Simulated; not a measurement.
# Band structure of 1T-BiTeI bilayer

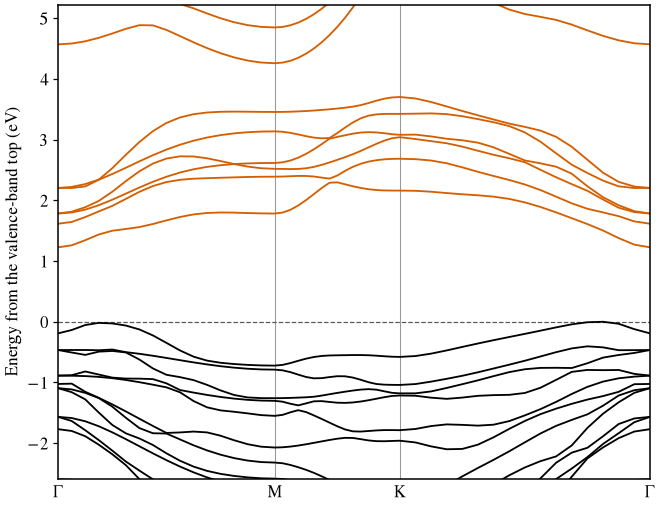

1T-BiTeI bilayer, a = 4.343 Å in the plane. The bands below were taken from a PBE calculation by the program (a plane-wave cutoff of 420 eV and 12 × 12 × 1 k-points). Zero is the top of the valence band.

On the lines shown, the highest filled state is between Γ and K (about 19 % of the way from Γ), the lowest empty one at Γ. That makes an indirect gap of 1.23 eV. Vertical transitions start at 1.39 eV, between Γ and K (about 6 % of the way from Γ). Gaps from PBE tend to fall short of measured ones, often by a third or more. Spin–orbit coupling is left out.

Cost of the run (SCF, bands and DOS, PBE-D3(BJ), BiTeI, 6 atoms, k-mesh 12×12×1, cutoff 420 eV): 52 s of wall time on 4 threads of Arm Neoverse V1, shared host.
